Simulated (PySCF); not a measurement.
SiF₄: excited-state calculation

The run: excited-state calculation of SiF₄. Method and program: CIS/x2c-SVPall, RHF, sfX2C (PySCF 2.14.0).

The geometry comes from this level: PBE0-D4/def2-TZVP.

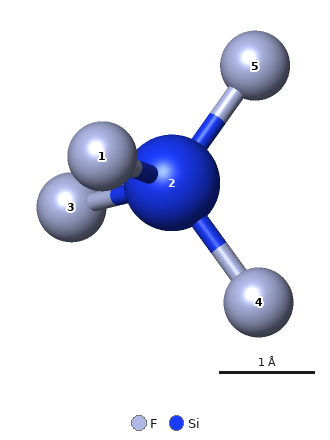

Fig. 1: The input geometry (ball-and-stick view, seen at a tilt; atoms are numbered from 1 in the order of the input). Bond lengths as drawn: F–Si 1.56 Å.

The input (job.py):
```python
# F[Si](F)(F)F
from pyscf import gto, scf, tdscf

molecule = gto.Mole()
molecule.atom = 'start.xyz'
molecule.charge = 0
molecule.basis = 'x2c-svpall'
molecule.verbose = 3
molecule.max_memory = 1860
molecule.build()

myscf = scf.RHF(molecule)
myscf = myscf.sfx2c1e()
myscf.conv_tol = 1e-10
myscf.kernel()
if not myscf.converged:
    myscf = myscf.newton().run(myscf.mo_coeff, myscf.mo_occ)

energy = myscf.e_tot
print('E = %.10f Eh' % energy)

td = tdscf.TDA(myscf)
td.nstates = 3
td.kernel()
td.analyze()
roots = td.e * 27.211386
osc = td.oscillator_strength()
print('state   eV      nm      f')
for i, (w, f) in enumerate(zip(roots, osc), 1):
    print('%3d %9.4f %8.1f %9.5f' % (i, w, 1239.842 / w, f))
```

File start.xyz:
```
5

F      0.143200    -0.791930     1.338460
Si     0.000000     0.000000     0.000000
F     -1.047100     1.144420     0.181750
F     -0.477230    -0.967810    -1.129040
F      1.381130     0.615320    -0.391170
```

Command:
```bash
OMP_NUM_THREADS=1 python job.py
```

What the program printed:
```
converged SCF energy = -687.464692437343
E = -687.4646924373 Eh
Excitation energies (eV)
[14.48576441 14.48577388 14.48579565]

** Singlet excitation energies and oscillator strengths **
state   eV      nm      f
  1   14.4858     85.6   0.00000
  2   14.4858     85.6   0.00000
  3   14.4858     85.6   0.00000
```

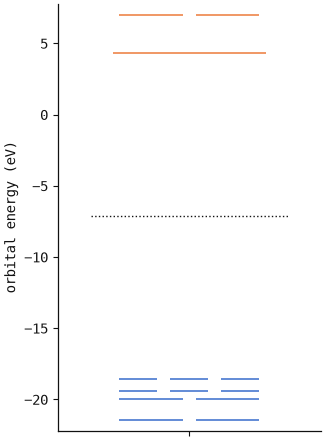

Fig. 2: Orbital energies near the frontier (SCF reference); the dotted line parts filled from empty levels, and levels within 0.02 eV of each other stand side by side. Highest filled −18.53 eV, lowest empty 4.30 eV, 22.83 eV apart.

Results in brief:

| quantity | value |
| --- | --- |
| outcome | converged |
| total energy | −687.464692 hartree |
| basis functions | 74 |
| HOMO of the SCF reference | −18.53 eV |
| LUMO of the SCF reference | 4.30 eV |
| lowest excitation | 14.49 eV |
| hardware | 1 thread of Intel Xeon @ 2.70GHz, 189 GiB of memory available, shared host |
| wall time | 3.9 s |
| peak memory | 0.16 GiB |
